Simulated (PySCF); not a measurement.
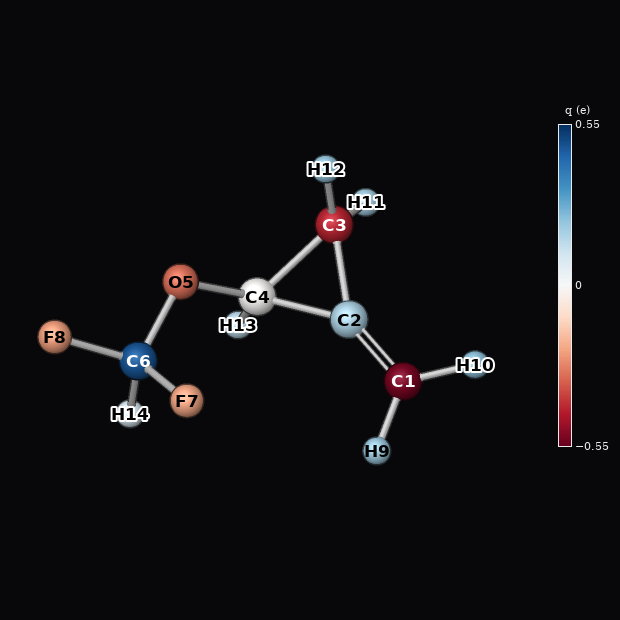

Atoms are coloured by their ESP-fitted charges. The computed structure is the end point of a PBE0-D3(BJ)/def2-SVP optimisation. No frequency run is at hand to confirm it as a minimum. Properties computed with PBE0/pcSseg-1 in acetone (IEF-PCM) (PySCF 2.14.0).

List the ESP-fitted charges.

```tsv
atom	value (e)
C1	−0.52
C2	0.17
C3	−0.42
C4	−0.01
O5	−0.30
C6	0.47
F7	−0.21
F8	−0.22
H9	0.20
H10	0.22
H11	0.19
H12	0.21
H13	0.15
H14	0.09
```

Cost: the PBE0/pcSseg-1 NMR shielding run behind this (14 atoms in its input) took 60 s (wall time) on one thread (processor not recorded).
